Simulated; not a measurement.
# GeHF$_{3}$: molecular dynamics (part 1 of 3)

System: GeHF$_{3}$.
Method: RKS PBE0-D4/def2-SVP.

It belongs to a series of runs on one base structure; here: dynamics from the highest image of the converged band. Figures and captions count atoms from 1; the log counts them from 0 in places.

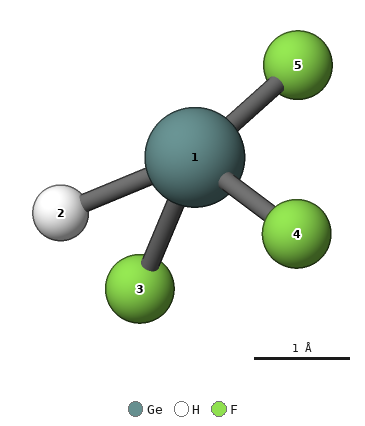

**Figure 1.** The input geometry (ball-and-stick view, seen at a tilt; atoms are numbered from 1 in the order of the input). Sticks mark near contacts. Bond lengths as drawn: F–Ge 1.72 to 1.93 Å and Ge–H 1.61 Å.

Results in brief:

| quantity | value |
| --- | --- |
| outcome | finished |
| mean temperature over the second half | 3039 K |
| trajectory | 200 steps, 100 fs |
| ensemble | nve |
| temperature in the input | 300.0 K |
| time step | 0.5 fs |
| potential energy (last step) | −64658.1785 eV |
| mean-field energy (last step) | −64658.1335 eV |
| largest force (length of the vector) (last step) | 5.635 eV/Å |
| hardware | 1 thread of Arm Neoverse V1, 24 GiB of memory available, shared host |
| wall time | 9.6 min |
| peak memory | 0.18 GiB |

Remarks:

So short a trajectory is not equilibrated.

The input:
```yaml
crystal:
  periodic: [false, false, false]
  atoms:
    - { symbol: Ge, position_ang: [-0.207447, 0.005443, 0.346007] }
    - { symbol: H, position_ang: [0.965563, 0.007385, 1.454497] }
    - { symbol: F, position_ang: [1.726171, -0.015892, 0.33647] }
    - { symbol: F, position_ang: [-0.626134, 1.34065, -0.659927] }
    - { symbol: F, position_ang: [-0.664753, -1.337586, -0.632345] }
basis:
  gaussian: { orbitals: def2-SVP }
hamiltonian:
  xc: pbe0
  dispersion: d4
md:
  timestep: 0.5
  n_steps: 200
  ensemble: nve
  temperature: 300.0
  initial_velocities: maxwell_boltzmann
  seed: 11317
```

Launched with:
```bash
dft run input.yaml --threads 1 --pin off --max-ram 2048MiB --backend cpu --events-out ev --progress --plain --runs-dir out
```

The program's output:
```
Engine: dft, aarch64-unknown-linux-gnu
Functional definition: PBE0
  parameter a = 0.25
  parameter kappa = 0.804
  parameter beta = 0.06672455060314922
  exchange = (1 - a)*pbe_x(kappa = kappa, mu = beta*pi^2/3) + a*exact_x
  correlation = pbe_c(beta = beta)
809 factors; integrals over basis functions are off by at most 3.2e-4 eV
mean field evaluation 1: about -64652.6091 eV, gradient 5.2e1 eV
mean field evaluation 2: about -64641.1776 eV, gradient 1.0e2 eV
mean field evaluation 4: about -64656.9679 eV, gradient 4.0e0 eV
mean field evaluation 8: about -64657.0061 eV, gradient 5.8e-2 eV
mean field evaluation 16: about -64657.0061 eV, gradient 2.0e-5 eV
mean field -64657.00611873 eV, -2376.1011487706 hartree, gradient 2.0e-5 eV, S^2 0.000000; 0 other end points of the search recorded, 0 dependent functions left out
the calculation of the forces begins
reference -64657.00613863 eV, -2376.1011495018 hartree; 30, 30 occupied and 49, 49 virtual orbitals, 809 factors
md step     0: t =     0.00 fs  T =   300.0 K  F+E_penalty+E_count = -64657.06429962 eV  E_kin = 0.116334 eV  conserved = -64656.94796562 eV  (27 SCF iters)
these checks for a lower state are left out or cut short: starts, cluster_reference, orbital_swaps, neighbouring_geometries, increment
809 factors; integrals over basis functions are off by at most 3.2e-4 eV
mean field -64657.00479594 eV, -2376.1011001589 hartree, gradient 1.9e-5 eV, S^2 0.000000; 0 other end points of the search recorded, 0 dependent functions left out
the calculation of the forces begins
reference -64657.00481584 eV, -2376.1011008900 hartree; 30, 30 occupied and 49, 49 virtual orbitals, 809 factors
md step     1: t =     0.50 fs  T =   296.7 K  F+E_penalty+E_count = -64657.06298964 eV  E_kin = 0.115044 eV  conserved = -64656.94794559 eV  (32 SCF iters)
[... from here on the SCF iterations and repeated set-up lines of each step are left out, up to the last step ...]
md step     2: t =     1.00 fs  T =   287.2 K  F+E_penalty+E_count = -64657.05926090 eV  E_kin = 0.111352 eV  conserved = -64656.94790911 eV  (32 SCF iters)
md step     3: t =     1.50 fs  T =   272.8 K  F+E_penalty+E_count = -64657.05366287 eV  E_kin = 0.105801 eV  conserved = -64656.94786157 eV  (32 SCF iters)
md step     4: t =     2.00 fs  T =   255.6 K  F+E_penalty+E_count = -64657.04692566 eV  E_kin = 0.099116 eV  conserved = -64656.94780936 eV  (32 SCF iters)
md step     5: t =     2.50 fs  T =   237.5 K  F+E_penalty+E_count = -64657.03986408 eV  E_kin = 0.092107 eV  conserved = -64656.94775757 eV  (32 SCF iters)
md step     6: t =     3.00 fs  T =   220.7 K  F+E_penalty+E_count = -64657.03329340 eV  E_kin = 0.085583 eV  conserved = -64656.94771052 eV  (25 SCF iters)
md step     7: t =     3.50 fs  T =   207.0 K  F+E_penalty+E_count = -64657.02795929 eV  E_kin = 0.080288 eV  conserved = -64656.94767135 eV  (25 SCF iters)
md step     8: t =     4.00 fs  T =   198.2 K  F+E_penalty+E_count = -64657.02448587 eV  E_kin = 0.076844 eV  conserved = -64656.94764204 eV  (25 SCF iters)
md step     9: t =     4.50 fs  T =   195.3 K  F+E_penalty+E_count = -64657.02334162 eV  E_kin = 0.075718 eV  conserved = -64656.94762357 eV  (25 SCF iters)
md step    10: t =     5.00 fs  T =   199.1 K  F+E_penalty+E_count = -64657.02482224 eV  E_kin = 0.077206 eV  conserved = -64656.94761597 eV  (26 SCF iters)
md step    11: t =     5.50 fs  T =   210.0 K  F+E_penalty+E_count = -64657.02904950 eV  E_kin = 0.081431 eV  conserved = -64656.94761829 eV  (26 SCF iters)
md step    12: t =     6.00 fs  T =   227.9 K  F+E_penalty+E_count = -64657.03598649 eV  E_kin = 0.088358 eV  conserved = -64656.94762854 eV  (32 SCF iters)
md step    13: t =     6.50 fs  T =   252.3 K  F+E_penalty+E_count = -64657.04547016 eV  E_kin = 0.097827 eV  conserved = -64656.94764359 eV  (32 SCF iters)
md step    14: t =     7.00 fs  T =   282.6 K  F+E_penalty+E_count = -64657.05726324 eV  E_kin = 0.109604 eV  conserved = -64656.94765892 eV  (31 SCF iters)
md step    15: t =     7.50 fs  T =   318.4 K  F+E_penalty+E_count = -64657.07112758 eV  E_kin = 0.123459 eV  conserved = -64656.94766874 eV  (30 SCF iters)
md step    16: t =     8.00 fs  T =   359.1 K  F+E_penalty+E_count = -64657.08691888 eV  E_kin = 0.139253 eV  conserved = -64656.94766614 eV  (31 SCF iters)
md step    17: t =     8.50 fs  T =   405.0 K  F+E_penalty+E_count = -64657.10469890 eV  E_kin = 0.157055 eV  conserved = -64656.94764393 eV  (31 SCF iters)
md step    18: t =     9.00 fs  T =   457.1 K  F+E_penalty+E_count = -64657.12485314 eV  E_kin = 0.177257 eV  conserved = -64656.94759635 eV  (28 SCF iters)
md step    19: t =     9.50 fs  T =   517.5 K  F+E_penalty+E_count = -64657.14818873 eV  E_kin = 0.200667 eV  conserved = -64656.94752203 eV  (31 SCF iters)
md step    20: t =    10.00 fs  T =   589.4 K  F+E_penalty+E_count = -64657.17596895 eV  E_kin = 0.228539 eV  conserved = -64656.94742971 eV  (30 SCF iters)
md step    21: t =    10.50 fs  T =   676.8 K  F+E_penalty+E_count = -64657.20980839 eV  E_kin = 0.262463 eV  conserved = -64656.94734582 eV  (31 SCF iters)
md step    22: t =    11.00 fs  T =   783.9 K  F+E_penalty+E_count = -64657.25131406 eV  E_kin = 0.303987 eV  conserved = -64656.94732671 eV  (30 SCF iters, 3 dispersion substeps)
md step    23: t =    11.50 fs  T =   912.5 K  F+E_penalty+E_count = -64657.30131121 eV  E_kin = 0.353837 eV  conserved = -64656.94747435 eV  (29 SCF iters, 3 dispersion substeps)
md step    24: t =    12.00 fs  T =  1058.7 K  F+E_penalty+E_count = -64657.35848210 eV  E_kin = 0.410548 eV  conserved = -64656.94793436 eV  (30 SCF iters, 3 dispersion substeps)
md step    25: t =    12.50 fs  T =  1208.5 K  F+E_penalty+E_count = -64657.41748351 eV  E_kin = 0.468639 eV  conserved = -64656.94884476 eV  (29 SCF iters, 3 dispersion substeps)
md step    26: t =    13.00 fs  T =  1334.1 K  F+E_penalty+E_count = -64657.46746897 eV  E_kin = 0.517339 eV  conserved = -64656.95013019 eV  (29 SCF iters, 3 dispersion substeps)
md step    27: t =    13.50 fs  T =  1400.1 K  F+E_penalty+E_count = -64657.49404553 eV  E_kin = 0.542927 eV  conserved = -64656.95111901 eV  (30 SCF iters, 3 dispersion substeps)
md step    28: t =    14.00 fs  T =  1390.5 K  F+E_penalty+E_count = -64657.48962650 eV  E_kin = 0.539199 eV  conserved = -64656.95042705 eV  (29 SCF iters, 3 dispersion substeps)
md step    29: t =    14.50 fs  T =  1352.5 K  F+E_penalty+E_count = -64657.47183338 eV  E_kin = 0.524492 eV  conserved = -64656.94734169 eV  (29 SCF iters, 3 dispersion substeps)
md step    30: t =    15.00 fs  T =  1404.8 K  F+E_penalty+E_count = -64657.48907204 eV  E_kin = 0.544742 eV  conserved = -64656.94432961 eV  (29 SCF iters, 3 dispersion substeps)
md step    31: t =    15.50 fs  T =  1645.3 K  F+E_penalty+E_count = -64657.58344753 eV  E_kin = 0.638028 eV  conserved = -64656.94541934 eV  (29 SCF iters, 3 dispersion substeps)
md step    32: t =    16.00 fs  T =  2032.3 K  F+E_penalty+E_count = -64657.73817570 eV  E_kin = 0.788094 eV  conserved = -64656.95008211 eV  (30 SCF iters, 3 dispersion substeps)
md step    33: t =    16.50 fs  T =  2403.6 K  F+E_penalty+E_count = -64657.88590152 eV  E_kin = 0.932079 eV  conserved = -64656.95382260 eV  (29 SCF iters, 3 dispersion substeps)
md step    34: t =    17.00 fs  T =  2617.1 K  F+E_penalty+E_count = -64657.96923537 eV  E_kin = 1.014846 eV  conserved = -64656.95438969 eV  (29 SCF iters, 3 dispersion substeps)
md step    35: t =    17.50 fs  T =  2636.6 K  F+E_penalty+E_count = -64657.97519593 eV  E_kin = 1.022431 eV  conserved = -64656.95276469 eV  (30 SCF iters, 3 dispersion substeps)
md step    36: t =    18.00 fs  T =  2513.3 K  F+E_penalty+E_count = -64657.92515252 eV  E_kin = 0.974589 eV  conserved = -64656.95056326 eV  (30 SCF iters, 3 dispersion substeps)
md step    37: t =    18.50 fs  T =  2328.4 K  F+E_penalty+E_count = -64657.85156190 eV  E_kin = 0.902894 eV  conserved = -64656.94866748 eV  (26 SCF iters, 3 dispersion substeps)
md step    38: t =    19.00 fs  T =  2156.9 K  F+E_penalty+E_count = -64657.78370143 eV  E_kin = 0.836389 eV  conserved = -64656.94731234 eV  (29 SCF iters, 3 dispersion substeps)
md step    39: t =    19.50 fs  T =  2054.5 K  F+E_penalty+E_count = -64657.74315643 eV  E_kin = 0.796692 eV  conserved = -64656.94646449 eV  (30 SCF iters, 3 dispersion substeps)
md step    40: t =    20.00 fs  T =  2057.0 K  F+E_penalty+E_count = -64657.74371788 eV  E_kin = 0.797657 eV  conserved = -64656.94606113 eV  (29 SCF iters, 3 dispersion substeps)
md step    41: t =    20.50 fs  T =  2181.4 K  F+E_penalty+E_count = -64657.79202057 eV  E_kin = 0.845903 eV  conserved = -64656.94611764 eV  (30 SCF iters, 3 dispersion substeps)
md step    42: t =    21.00 fs  T =  2425.1 K  F+E_penalty+E_count = -64657.88717620 eV  E_kin = 0.940409 eV  conserved = -64656.94676765 eV  (29 SCF iters, 3 dispersion substeps)
md step    43: t =    21.50 fs  T =  2760.7 K  F+E_penalty+E_count = -64658.01877918 eV  E_kin = 1.070533 eV  conserved = -64656.94824656 eV  (28 SCF iters, 3 dispersion substeps)
md step    44: t =    22.00 fs  T =  3127.9 K  F+E_penalty+E_count = -64658.16367914 eV  E_kin = 1.212929 eV  conserved = -64656.95075047 eV  (30 SCF iters, 3 dispersion substeps)
md step    45: t =    22.50 fs  T =  3429.9 K  F+E_penalty+E_count = -64658.28401758 eV  E_kin = 1.330037 eV  conserved = -64656.95398029 eV  (29 SCF iters, 3 dispersion substeps)
md step    46: t =    23.00 fs  T =  3552.2 K  F+E_penalty+E_count = -64658.33371663 eV  E_kin = 1.377473 eV  conserved = -64656.95624384 eV  (28 SCF iters, 3 dispersion substeps)
md step    47: t =    23.50 fs  T =  3433.1 K  F+E_penalty+E_count = -64658.28550458 eV  E_kin = 1.331294 eV  conserved = -64656.95421019 eV  (30 SCF iters, 3 dispersion substeps)
md step    48: t =    24.00 fs  T =  3171.5 K  F+E_penalty+E_count = -64658.17661359 eV  E_kin = 1.229825 eV  conserved = -64656.94678860 eV  (30 SCF iters, 3 dispersion substeps)
md step    49: t =    24.50 fs  T =  3026.2 K  F+E_penalty+E_count = -64658.11472192 eV  E_kin = 1.173518 eV  conserved = -64656.94120378 eV  (29 SCF iters, 3 dispersion substeps)
md step    50: t =    25.00 fs  T =  3173.7 K  F+E_penalty+E_count = -64658.17583212 eV  E_kin = 1.230692 eV  conserved = -64656.94514019 eV  (29 SCF iters, 3 dispersion substeps)
md step    51: t =    25.50 fs  T =  3490.3 K  F+E_penalty+E_count = -64658.30646817 eV  E_kin = 1.353462 eV  conserved = -64656.95300614 eV  (28 SCF iters, 3 dispersion substeps)
md step    52: t =    26.00 fs  T =  3708.6 K  F+E_penalty+E_count = -64658.39432101 eV  E_kin = 1.438112 eV  conserved = -64656.95620913 eV  (29 SCF iters, 3 dispersion substeps)
md step    53: t =    26.50 fs  T =  3691.4 K  F+E_penalty+E_count = -64658.38596898 eV  E_kin = 1.431469 eV  conserved = -64656.95449971 eV  (30 SCF iters, 3 dispersion substeps)
md step    54: t =    27.00 fs  T =  3478.5 K  F+E_penalty+E_count = -64658.30013173 eV  E_kin = 1.348885 eV  conserved = -64656.95124654 eV  (30 SCF iters, 3 dispersion substeps)
md step    55: t =    27.50 fs  T =  3183.8 K  F+E_penalty+E_count = -64658.18312922 eV  E_kin = 1.234628 eV  conserved = -64656.94850081 eV  (28 SCF iters, 3 dispersion substeps)
md step    56: t =    28.00 fs  T =  2914.5 K  F+E_penalty+E_count = -64658.07691406 eV  E_kin = 1.130166 eV  conserved = -64656.94674776 eV  (30 SCF iters, 3 dispersion substeps)
md step    57: t =    28.50 fs  T =  2742.8 K  F+E_penalty+E_count = -64658.00946770 eV  E_kin = 1.063617 eV  conserved = -64656.94585078 eV  (29 SCF iters, 3 dispersion substeps)
md step    58: t =    29.00 fs  T =  2707.5 K  F+E_penalty+E_count = -64657.99552848 eV  E_kin = 1.049913 eV  conserved = -64656.94561525 eV  (30 SCF iters, 3 dispersion substeps)
md step    59: t =    29.50 fs  T =  2818.6 K  F+E_penalty+E_count = -64658.03899462 eV  E_kin = 1.093005 eV  conserved = -64656.94598963 eV  (31 SCF iters, 3 dispersion substeps)
md step    60: t =    30.00 fs  T =  3059.7 K  F+E_penalty+E_count = -64658.13358787 eV  E_kin = 1.186481 eV  conserved = -64656.94710712 eV  (30 SCF iters, 3 dispersion substeps)
md step    61: t =    30.50 fs  T =  3382.9 K  F+E_penalty+E_count = -64658.26105561 eV  E_kin = 1.311832 eV  conserved = -64656.94922322 eV  (31 SCF iters, 3 dispersion substeps)
md step    62: t =    31.00 fs  T =  3702.2 K  F+E_penalty+E_count = -64658.38808396 eV  E_kin = 1.435653 eV  conserved = -64656.95243102 eV  (30 SCF iters, 3 dispersion substeps)
md step    63: t =    31.50 fs  T =  3896.2 K  F+E_penalty+E_count = -64658.46676477 eV  E_kin = 1.510885 eV  conserved = -64656.95588005 eV  (29 SCF iters, 3 dispersion substeps)
md step    64: t =    32.00 fs  T =  3851.8 K  F+E_penalty+E_count = -64658.45034146 eV  E_kin = 1.493661 eV  conserved = -64656.95668038 eV  (29 SCF iters, 3 dispersion substeps)
md step    65: t =    32.50 fs  T =  3573.1 K  F+E_penalty+E_count = -64658.33679777 eV  E_kin = 1.385590 eV  conserved = -64656.95120820 eV  (28 SCF iters, 3 dispersion substeps)
md step    66: t =    33.00 fs  T =  3277.3 K  F+E_penalty+E_count = -64658.21325775 eV  E_kin = 1.270862 eV  conserved = -64656.94239537 eV  (30 SCF iters, 3 dispersion substeps)
md step    67: t =    33.50 fs  T =  3256.1 K  F+E_penalty+E_count = -64658.20404555 eV  E_kin = 1.262631 eV  conserved = -64656.94141429 eV  (31 SCF iters, 3 dispersion substeps)
md step    68: t =    34.00 fs  T =  3540.0 K  F+E_penalty+E_count = -64658.32247637 eV  E_kin = 1.372733 eV  conserved = -64656.94974319 eV  (31 SCF iters, 3 dispersion substeps)
md step    69: t =    34.50 fs  T =  3858.0 K  F+E_penalty+E_count = -64658.45236748 eV  E_kin = 1.496073 eV  conserved = -64656.95629442 eV  (30 SCF iters, 3 dispersion substeps)
md step    70: t =    35.00 fs  T =  3961.9 K  F+E_penalty+E_count = -64658.49266057 eV  E_kin = 1.536331 eV  conserved = -64656.95632927 eV  (30 SCF iters, 3 dispersion substeps)
md step    71: t =    35.50 fs  T =  3815.8 K  F+E_penalty+E_count = -64658.43271928 eV  E_kin = 1.479692 eV  conserved = -64656.95302757 eV  (31 SCF iters, 3 dispersion substeps)
md step    72: t =    36.00 fs  T =  3524.1 K  F+E_penalty+E_count = -64658.31622569 eV  E_kin = 1.366587 eV  conserved = -64656.94963850 eV  (31 SCF iters, 3 dispersion substeps)
md step    73: t =    36.50 fs  T =  3213.4 K  F+E_penalty+E_count = -64658.19340043 eV  E_kin = 1.246109 eV  conserved = -64656.94729102 eV  (30 SCF iters, 3 dispersion substeps)
md step    74: t =    37.00 fs  T =  2978.6 K  F+E_penalty+E_count = -64658.10104441 eV  E_kin = 1.155059 eV  conserved = -64656.94598515 eV  (27 SCF iters, 3 dispersion substeps)
md step    75: t =    37.50 fs  T =  2875.1 K  F+E_penalty+E_count = -64658.06040361 eV  E_kin = 1.114924 eV  conserved = -64656.94547937 eV  (30 SCF iters, 3 dispersion substeps)
md step    76: t =    38.00 fs  T =  2924.9 K  F+E_penalty+E_count = -64658.07987655 eV  E_kin = 1.134233 eV  conserved = -64656.94564355 eV  (31 SCF iters, 3 dispersion substeps)
md step    77: t =    38.50 fs  T =  3120.7 K  F+E_penalty+E_count = -64658.15670526 eV  E_kin = 1.210161 eV  conserved = -64656.94654456 eV  (31 SCF iters, 3 dispersion substeps)
md step    78: t =    39.00 fs  T =  3423.7 K  F+E_penalty+E_count = -64658.27607285 eV  E_kin = 1.327650 eV  conserved = -64656.94842302 eV  (31 SCF iters, 3 dispersion substeps)
md step    79: t =    39.50 fs  T =  3756.6 K  F+E_penalty+E_count = -64658.40816791 eV  E_kin = 1.456729 eV  conserved = -64656.95143903 eV  (30 SCF iters, 3 dispersion substeps)
md step    80: t =    40.00 fs  T =  4002.4 K  F+E_penalty+E_count = -64658.50711457 eV  E_kin = 1.552044 eV  conserved = -64656.95507064 eV  (31 SCF iters, 3 dispersion substeps)
md step    81: t =    40.50 fs  T =  4035.3 K  F+E_penalty+E_count = -64658.52174549 eV  E_kin = 1.564818 eV  conserved = -64656.95692727 eV  (31 SCF iters, 3 dispersion substeps)
md step    82: t =    41.00 fs  T =  3816.5 K  F+E_penalty+E_count = -64658.43302461 eV  E_kin = 1.479965 eV  conserved = -64656.95305988 eV  (31 SCF iters, 3 dispersion substeps)
md step    83: t =    41.50 fs  T =  3511.4 K  F+E_penalty+E_count = -64658.30577138 eV  E_kin = 1.361658 eV  conserved = -64656.94411353 eV  (30 SCF iters, 3 dispersion substeps)
md step    84: t =    42.00 fs  T =  3422.0 K  F+E_penalty+E_count = -64658.26755681 eV  E_kin = 1.327001 eV  conserved = -64656.94055578 eV  (30 SCF iters, 3 dispersion substeps)
md step    85: t =    42.50 fs  T =  3658.8 K  F+E_penalty+E_count = -64658.36651181 eV  E_kin = 1.418805 eV  conserved = -64656.94770669 eV  (31 SCF iters, 3 dispersion substeps)
md step    86: t =    43.00 fs  T =  3994.6 K  F+E_penalty+E_count = -64658.50459130 eV  E_kin = 1.549010 eV  conserved = -64656.95558129 eV  (30 SCF iters, 3 dispersion substeps)
```
